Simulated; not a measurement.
## Geometry relaxation of AlSiH$_{4}$OF

The run: geometry relaxation of AlSiH$_{4}$OF. Method and program: RHF/def2-SVP.

The input holds or restrains some coordinates. It belongs to a series of runs on one base structure; here: pulled along the bonds that form and break, towards end A. Figures and captions count atoms from 1; the log counts them from 0 in places.

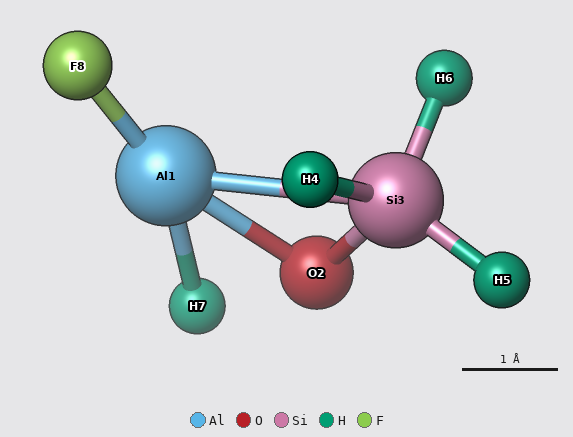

Figure 1. The structure as given in the input (ball-and-stick view, seen at a tilt; atoms are numbered from 1 in the order of the input). Sticks mark near contacts. Bond lengths as drawn: Al–F 1.69 Å, Al–H 1.76 Å, Al–O 1.98 Å, Al–Si 2.52 Å, H–Si 1.46 Å and O–Si 1.68 Å.

The input
```yaml
crystal:
  periodic: [false, false, false]
  atoms:
    - { symbol: Al, position_ang: [0.0, 0.0, 0.0] }
    - { symbol: O, position_ang: [1.2704, 0.0, 1.5187] }
    - { symbol: Si, position_ang: [-0.0443, -0.4067, 2.4823] }
    - { symbol: H, position_ang: [-0.9686, -1.2403, 1.7191] }
    - { symbol: H, position_ang: [0.4198, -1.1432, 3.6544] }
    - { symbol: H, position_ang: [-0.7283, 0.8095, 2.912] }
    - { symbol: H, position_ang: [1.7458, 0.0, 0.2228] }
    - { symbol: F, position_ang: [-1.4635, 0.0, -0.845] }
basis:
  gaussian: { orbitals: def2-SVP }
hamiltonian:
  xc: hf
relax:
  f_tol: 0.15
  max_steps: 25
  restrain:
    - { distance: [1, 6], at: 2.21, k: 30.0 }
    - { distance: [0, 1], at: 1.78, k: 30.0 }
    - { distance: [0, 6], at: 1.56, k: 30.0 }
```

Launched with:
```bash
dft run input.yaml --threads 1 --pin off --max-ram 2048MiB --backend cpu --events-out ev --progress --plain --runs-dir out
```

Log
```
The last accepted step is kept in [file] (removed where the run ends without a failure and the disk answers)
Engine: dft, x86_64-unknown-linux-gnu
Functional definition: HF
  exchange = exact_x
  correlation = 0
832 factors; integrals over basis functions are off by at most 4.1e-4 eV
mean field evaluation 1: about -19237.1091 eV, gradient 4.6e1 eV
mean field evaluation 2: about -19237.1393 eV, gradient 4.6e1 eV
mean field evaluation 4: about -19241.5192 eV, gradient 3.9e0 eV
mean field evaluation 8: about -19241.6151 eV, gradient 3.5e-1 eV
mean field -19241.61715358 eV, -707.1163879577 hartree, gradient 2.3e-5 eV, S^2 0.000000; 0 other end points of the search recorded, 0 dependent functions left out
the calculation of the forces begins
reference -19241.61715358 eV, -707.1163879577 hartree; 24, 24 occupied and 60, 60 virtual orbitals, 832 factors
relax step   1: F+E_penalty+E_count = -19241.61715358 eV  Δ(F+E_penalty+E_count) = +0.000e0 eV  max|allowed force component| = 3.219e0 eV/Å  E_restraint = 11.52452962 eV  max|allowed force component, restraints' pulls added| = 2.562e1 eV/Å  Δτ_max = 0.0000 Å  (39 SCF iters, accepted)
  distance O 1 - H 6 = 1.3803 Å
  distance Al 0 - O 1 = 1.9800 Å
  distance Al 0 - H 6 = 1.7600 Å
these checks for a lower state are left out or cut short: starts, cluster_reference, orbital_swaps, neighbouring_geometries, increment
832 factors; integrals over basis functions are off by at most 4.2e-4 eV
mean field evaluation 16: about -19242.9400 eV, gradient 1.6e-2 eV
mean field -19242.99300629 eV, -707.1669496119 hartree, gradient 5.7e-5 eV, S^2 0.000000; 0 other end points of the search recorded, 0 dependent functions left out
[... from here on the field's lines of each further geometry are left out, up to the last ...]
relax step   2: F+E_penalty+E_count = -19242.99300629 eV  Δ(F+E_penalty+E_count) = -1.376e0 eV  max|allowed force component| = 3.486e0 eV/Å  E_restraint = 4.79066822 eV  max|allowed force component, restraints' pulls added| = 1.842e1 eV/Å  Δτ_max = 0.1949 Å  (41 SCF iters, accepted)
relax step   3: F+E_penalty+E_count = -19244.15856667 eV  Δ(F+E_penalty+E_count) = -1.166e0 eV  max|allowed force component| = 3.185e0 eV/Å  E_restraint = 1.11471652 eV  max|allowed force component, restraints' pulls added| = 9.401e0 eV/Å  Δτ_max = 0.1950 Å  (33 SCF iters, accepted)
relax step   4: F+E_penalty+E_count = -19245.39985400 eV  Δ(F+E_penalty+E_count) = -1.241e0 eV  max|allowed force component| = 2.215e0 eV/Å  E_restraint = 0.05933831 eV  max|allowed force component, restraints' pulls added| = 3.395e0 eV/Å  Δτ_max = 0.1948 Å  (31 SCF iters, accepted)
relax step   5: F+E_penalty+E_count = -19246.49535442 eV  Δ(F+E_penalty+E_count) = -1.096e0 eV  max|allowed force component| = 1.913e0 eV/Å  E_restraint = 0.10196092 eV  max|allowed force component, restraints' pulls added| = 1.040e0 eV/Å  Δτ_max = 0.1915 Å  (30 SCF iters, accepted)
relax step   6: F+E_penalty+E_count = -19246.86091291 eV  Δ(F+E_penalty+E_count) = -3.656e-1 eV  max|allowed force component| = 2.371e0 eV/Å  E_restraint = 0.22556726 eV  max|allowed force component, restraints' pulls added| = 9.030e-1 eV/Å  Δτ_max = 0.1948 Å  (31 SCF iters, accepted)
relax step   7: F+E_penalty+E_count = -19247.03524119 eV  Δ(F+E_penalty+E_count) = -1.743e-1 eV  max|allowed force component| = 2.278e0 eV/Å  E_restraint = 0.26130458 eV  max|allowed force component, restraints' pulls added| = 1.031e0 eV/Å  Δτ_max = 0.1953 Å  (30 SCF iters, accepted)
relax step   8: F+E_penalty+E_count = -19247.08906347 eV  Δ(F+E_penalty+E_count) = -5.382e-2 eV  max|allowed force component| = 2.106e0 eV/Å  E_restraint = 0.23207662 eV  max|allowed force component, restraints' pulls added| = 7.697e-1 eV/Å  Δτ_max = 0.1990 Å  (31 SCF iters, accepted)
relax step   9: F+E_penalty+E_count = -19247.11519984 eV  Δ(F+E_penalty+E_count) = -2.614e-2 eV  max|allowed force component| = 1.838e0 eV/Å  E_restraint = 0.19152150 eV  max|allowed force component, restraints' pulls added| = 9.017e-1 eV/Å  Δτ_max = 0.1705 Å  (30 SCF iters, accepted)
relax step  10: F+E_penalty+E_count = -19247.15460358 eV  Δ(F+E_penalty+E_count) = -3.940e-2 eV  max|allowed force component| = 1.950e0 eV/Å  E_restraint = 0.16199759 eV  max|allowed force component, restraints' pulls added| = 2.197e-1 eV/Å  Δτ_max = 0.1989 Å  (30 SCF iters, accepted)
relax step  11: F+E_penalty+E_count = -19247.17574124 eV  Δ(F+E_penalty+E_count) = -2.114e-2 eV  max|allowed force component| = 1.995e0 eV/Å  E_restraint = 0.17255981 eV  max|allowed force component, restraints' pulls added| = 1.754e-1 eV/Å  Δτ_max = 0.2000 Å  (30 SCF iters, accepted)
the calculation of the forces begins
reference -19247.17085366 eV, -707.3204826709 hartree; 24, 24 occupied and 60, 60 virtual orbitals, 832 factors
relax step  12: F+E_penalty+E_count = -19247.17085366 eV  Δ(F+E_penalty+E_count) = +4.888e-3 eV  max|allowed force component| = 2.056e0 eV/Å  E_restraint = 0.16692037 eV  max|allowed force component, restraints' pulls added| = 9.652e-3 eV/Å  Δτ_max = 0.0170 Å  (32 SCF iters, accepted)
  distance O 1 - H 6 = 2.2855 Å
  distance Al 0 - O 1 = 1.7125 Å
  distance Al 0 - H 6 = 1.5306 Å
832 factors; integrals over basis functions are off by at most 7.2e-4 eV
mean field evaluation 96: about -19245.5823 eV, gradient 3.1e1 eV
```

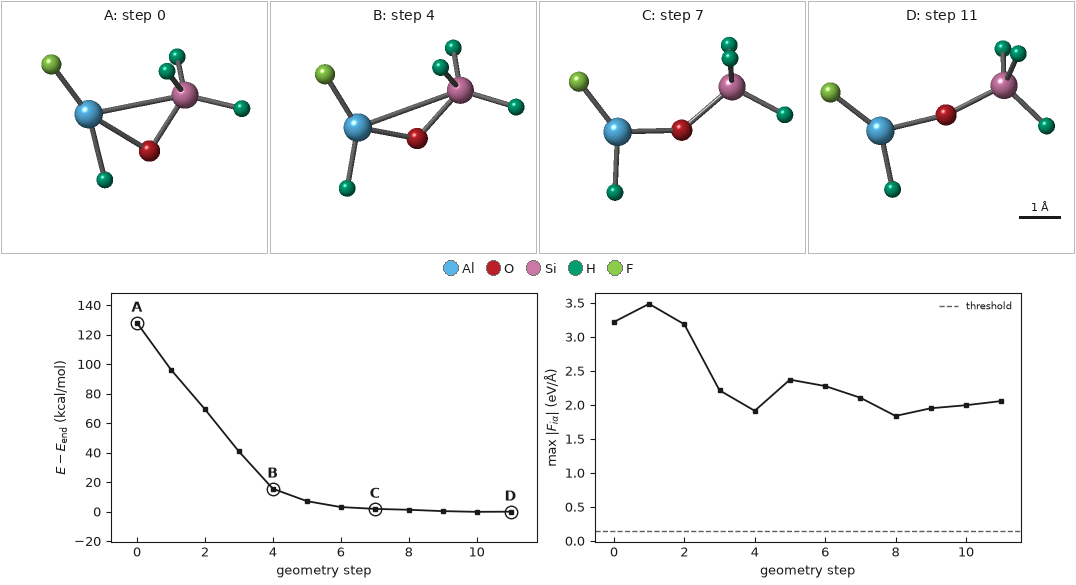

Figure 2. Frames of the restrained relaxation (ball-and-stick view, seen at a tilt) above the curves, on which the letters mark them (the first geometry is step 0 here and step 1 in the log).

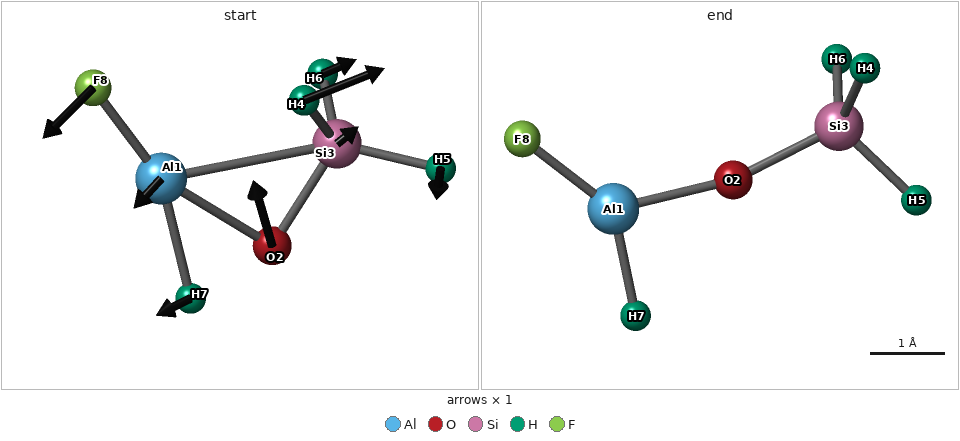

Figure 3. Before (left) and after (right) the restrained relaxation, at one scale (ball-and-stick view, seen at a tilt). The black arrows give the displacements, at true length. After 11 geometry steps the energy has fallen by 128.1 kcal/mol. Largest force component: 3.2 eV/Å at the start, 2.1 eV/Å at the end. The largest move after the best rigid fit is that of H4, 1.19 Å. By element the largest moves are H 1.19 Å, O 1.08 Å, F 1.01 Å, Al 0.56 Å, Si 0.39 Å. Among the contacts that change: Al1–Si3 2.516 → 3.322 Å, Al1–O2 1.980 → 1.712 Å, Al1–H7 1.760 → 1.531 Å, Al1–F8 1.690 → 1.638 Å. Bonds break: Al1–Si3 (2.52 → 3.32 Å). Among the angles that change: Al1–O2–Si3 86.4° → 166.4°, O2–Al1–H7 42.8° → 89.4°, O2–Al1–F8 159.9° → 130.0°. (Atoms are counted from 1 in the order of the input.)

```
mean field -19247.17085366 eV, -707.3204826709 hartree, gradient 5.3e-5 eV, S^2 0.000000; 1 other end points of the search recorded, 0 dependent functions left out
the calculation of the forces begins
reference -19247.17085366 eV, -707.3204826709 hartree; 24, 24 occupied and 60, 60 virtual orbitals, 832 factors
Total energy: -19247.17085366 eV, -707.3204826709 hartree
Atom 0 at     0.399800     0.133563    -0.402575 Å, force     0.697933    -0.482330     2.056307 eV/Å
Atom 1 at     0.250324    -0.216239     1.267093 Å, force    -1.481686     0.181095    -0.447818 eV/Å
Atom 2 at    -0.271834    -0.517261     2.785510 Å, force     0.009652     0.004547     0.002103 eV/Å
Atom 3 at    -1.316540    -1.570754     2.786868 Å, force    -0.002685    -0.002439     0.000155 eV/Å
Atom 4 at     0.854620    -0.974278     3.630688 Å, force    -0.005027    -0.000123    -0.001023 eV/Å
Atom 5 at    -0.849807     0.706255     3.393219 Å, force    -0.002403    -0.000172    -0.000204 eV/Å
Atom 6 at     1.920595     0.015785    -0.275611 Å, force     0.784340     0.298968    -1.609027 eV/Å
Atom 7 at    -0.755858     0.442228    -1.520891 Å, force    -0.000125     0.000454    -0.000492 eV/Å
Dipole moment:     0.036394     0.024143    -0.125647 e Å
```

Trajectory as extended XYZ (Å, eV, eV/Å), 12 frames, from step=1 to step=12
```
8
Properties=species:S:1:pos:R:3:forces:R:3 step=1 energy=-19241.61715
Al    0.0000    0.0000    0.0000    1.9287   0.0454  -2.6317
O     1.2704    0.0000    1.5187   -3.2193   0.0085   1.0148
Si   -0.0443   -0.4067    2.4823    2.6042   0.3490   2.6182
H    -0.9686   -1.2403    1.7191   -0.4759  -0.1355  -0.8598
H     0.4198   -1.1432    3.6544   -0.2214  -0.3676   0.1708
H    -0.7283    0.8095    2.9120   -0.5080   0.2049  -0.0232
H     1.7458    0.0000    0.2228   -0.7872  -0.1880  -1.4951
F    -1.4635    0.0000   -0.8450    0.6790   0.0832   1.2061
8
Properties=species:S:1:pos:R:3:forces:R:3 step=2 energy=-19242.99301
Al    0.0800   -0.0001    0.0062    2.5934  -0.0661  -0.5872
O     1.1821    0.0162    1.6096   -3.3846   0.2533   0.0229
Si   -0.0640   -0.4158    2.5391    1.4047   0.4654   1.9733
H    -0.9727   -1.2389    1.7114   -0.4385  -0.1551  -0.5547
H     0.4184   -1.1549    3.6683   -0.2713  -0.7376   0.8571
H    -0.7402    0.8141    2.9157   -0.8661   0.2323   0.3609
H     1.7545   -0.0025    0.0281   -0.8646  -0.1278  -3.4859
F    -1.4269    0.0012   -0.8140    1.8272   0.1356   1.4135
8
Properties=species:S:1:pos:R:3:forces:R:3 step=3 energy=-19244.15857
Al    0.1574   -0.0013    0.0395    1.6996  -0.0224  -0.2549
O     1.0868    0.0338    1.6778   -0.1105   1.1257  -3.1852
Si   -0.0747   -0.4161    2.5800   -1.6862  -0.4139   3.0103
H    -0.9780   -1.2407    1.7072   -0.2924  -0.0921  -0.1547
H     0.4133   -1.1687    3.6860   -0.2052  -0.8282   1.0944
H    -0.7578    0.8170    2.9260   -1.0393   0.2002   0.6389
H     1.7636   -0.0087   -0.1665   -0.8952  -0.1073  -2.7302
F    -1.3791    0.0041   -0.7857    2.5292   0.1380   1.5814
8
Properties=species:S:1:pos:R:3:forces:R:3 step=4 energy=-19245.39985
Al    0.2383   -0.0022    0.0491    1.2830   0.1293  -0.3706
O     1.0317    0.0684    1.6625   -0.4977   0.6384  -2.2147
Si   -0.1039   -0.4137    2.6348   -1.2513  -0.2506   1.4428
H    -0.9924   -1.2434    1.7205   -0.1336  -0.0188   0.3571
H     0.4007   -1.1985    3.7287   -0.1199  -0.4871   0.7613
H    -0.8121    0.8178    2.9675   -0.7903   0.0080   0.7315
H     1.7676   -0.0204   -0.3609   -0.6834  -0.1221  -2.0244
F    -1.2986    0.0114   -0.7378    2.1932   0.1030   1.3169
8
Properties=species:S:1:pos:R:3:forces:R:3 step=5 energy=-19246.49535
Al    0.3372    0.0114   -0.0355    1.4544   0.2536   0.0395
O     0.9795    0.1154    1.5734   -1.9133  -0.1368   0.2622
Si   -0.1282   -0.3957    2.6725   -0.3783   0.0926  -0.0392
H    -1.0466   -1.2694    1.8385    0.0414   0.0861   0.4061
H     0.3938   -1.2076    3.7735    0.1454   0.0111   0.1900
H    -0.9192    0.7757    3.1207   -0.0274  -0.1987   0.2960
H     1.7925   -0.0581   -0.5470   -0.1646  -0.1407  -1.7080
F    -1.1778    0.0476   -0.7318    0.8425   0.0328   0.5535
8
Properties=species:S:1:pos:R:3:forces:R:3 step=6 energy=-19246.86091
Al    0.3862    0.0361   -0.1458    1.9072   0.2054   0.9733
O     0.8912    0.0885    1.5047   -2.3710  -0.3206   0.6592
Si   -0.1700   -0.4069    2.6891    0.0821   0.0748  -0.0223
H    -1.1439   -1.3269    1.9971    0.1173   0.1537   0.2603
H     0.4540   -1.1525    3.8058    0.1368   0.0682  -0.1578
H    -0.9384    0.7324    3.2623    0.1116  -0.1017  -0.0926
H     1.8406   -0.0553   -0.6023    0.1770  -0.0857  -1.6810
F    -1.0883    0.1039   -0.8466   -0.1611   0.0058   0.0611
8
Properties=species:S:1:pos:R:3:forces:R:3 step=7 energy=-19247.03524
Al    0.4191    0.0733   -0.2305    1.8365  -0.0867   1.6491
O     0.7896    0.0158    1.4507   -2.2776  -0.1615   0.6614
Si   -0.2033   -0.4241    2.7188    0.2705  -0.1223  -0.2540
H    -1.2369   -1.3618    2.1653    0.1527   0.1004   0.1774
H     0.5463   -1.1295    3.7988   -0.0653   0.1973  -0.2434
H    -0.9452    0.7260    3.3046    0.2073  -0.0343  -0.0781
H     1.8957   -0.0242   -0.5916    0.3407   0.0542  -1.6887
F    -1.0339    0.1439   -0.9518   -0.4648   0.0529  -0.2237
8
Properties=species:S:1:pos:R:3:forces:R:3 step=8 energy=-19247.08906
Al    0.4172    0.0436   -0.2789    1.3204   0.2161   1.5717
O     0.7065   -0.0575    1.4140   -2.1057  -0.1940   0.3487
Si   -0.2201   -0.4508    2.7317    0.2225  -0.2032   0.0081
H    -1.2476   -1.4657    2.3201    0.1778   0.1701   0.0827
H     0.6116   -1.0486    3.8160   -0.0951   0.1422  -0.2231
H    -0.9549    0.7175    3.2824    0.1168  -0.0113  -0.0857
H     1.9159   -0.0242   -0.5582    0.3702  -0.0044  -1.6973
F    -0.9974    0.3049   -1.0629   -0.0069  -0.1155  -0.0051
8
Properties=species:S:1:pos:R:3:forces:R:3 step=9 energy=-19247.11520
Al    0.4209    0.1260   -0.3333    0.8027  -0.3524   1.7394
O     0.5771   -0.1036    1.3717   -1.8378  -0.0641  -0.1003
Si   -0.2364   -0.4941    2.7548    0.0905   0.0327  -0.0006
H    -1.3071   -1.5137    2.4627    0.3554   0.2156   0.1079
H     0.6917   -1.0113    3.8077   -0.1773   0.0066  -0.3335
H    -0.9024    0.7092    3.3128   -0.0324  -0.0258  -0.0137
H     1.9437   -0.0243   -0.4859    0.3200   0.2215  -1.6698
F    -0.9562    0.3311   -1.2263    0.4789  -0.0340   0.2707
8
Properties=species:S:1:pos:R:3:forces:R:3 step=10 energy=-19247.15460
Al    0.4076    0.1310   -0.3722    0.9866  -0.4574   1.9505
O     0.4191   -0.1654    1.3181   -1.6640   0.1379  -0.1870
Si   -0.2574   -0.5018    2.7755    0.1002   0.0244  -0.0748
H    -1.3024   -1.5482    2.6355    0.0101   0.0134   0.0090
H     0.7732   -0.9887    3.7191    0.0039  -0.0061  -0.0204
H    -0.8900    0.7057    3.3592   -0.0103   0.0107  -0.0162
H     1.9349   -0.0139   -0.3888    0.5582   0.2614  -1.6693
F    -0.8538    0.4005   -1.3821    0.0153   0.0156   0.0081
8
Properties=species:S:1:pos:R:3:forces:R:3 step=11 energy=-19247.17574
Al    0.4016    0.1347   -0.4041    0.5599  -0.4714   1.9954
O     0.2339   -0.2167    1.2625   -1.4063   0.2000  -0.4985
Si   -0.2695   -0.5168    2.7847   -0.0978  -0.0309   0.0583
H    -1.3171   -1.5692    2.7916    0.0166   0.0057   0.0121
H     0.8591   -0.9761    3.6250    0.0158   0.0013  -0.0132
H    -0.8445    0.7052    3.3986    0.0094   0.0047  -0.0021
H     1.9193    0.0189   -0.2643    0.8327   0.3014  -1.6004
F    -0.7516    0.4393   -1.5296    0.0696  -0.0108   0.0485
8
Properties=species:S:1:pos:R:3:forces:R:3 step=12 energy=-19247.17085
Al    0.3998    0.1336   -0.4026    0.6979  -0.4823   2.0563
O     0.2503   -0.2162    1.2671   -1.4817   0.1811  -0.4478
Si   -0.2718   -0.5173    2.7855    0.0097   0.0045   0.0021
H    -1.3165   -1.5708    2.7869   -0.0027  -0.0024   0.0002
H     0.8546   -0.9743    3.6307   -0.0050  -0.0001  -0.0010
H    -0.8498    0.7063    3.3932   -0.0024  -0.0002  -0.0002
H     1.9206    0.0158   -0.2756    0.7843   0.2990  -1.6090
F    -0.7559    0.4422   -1.5209   -0.0001   0.0005  -0.0005
```

Results in brief

- outcome: converged under the restraints of the input
- total energy: −19247.1709 eV
- mean-field energy: −19247.1709 eV
- largest force (length of the vector) at the end, held atoms and coordinates included: 2.224 eV/Å
- hardware: 1 thread of Intel Xeon (Granite Rapids), 32 GiB of memory available, shared host
- wall time: 11 s
- peak memory: 0.16 GiB
